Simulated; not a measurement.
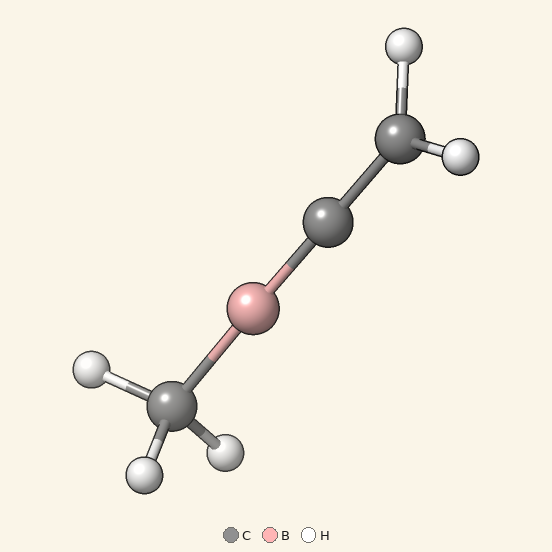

The computed structure is the end point of a PBE0-D4/def2-TZVP optimisation. No frequency run is at hand to confirm it as a minimum. Level of theory: RKS PBE0-D4/def2-TZVPP.

What does the calculation give?

The species is C3H5B.
- HOMO energy (Kohn–Sham orbital): −5.83 eV
- LUMO energy (Kohn–Sham orbital): −2.07 eV
- HOMO–LUMO gap: 3.76 eV
- dispersion correction: −10.6 kJ/mol

A run of the PBE0-D4/def2-TZVPP calculation behind this (9 atoms in its input) took 1.9 s of wall time on 2 threads of Arm Neoverse V2. The host was shared, so the time is rough. The program was a development build.
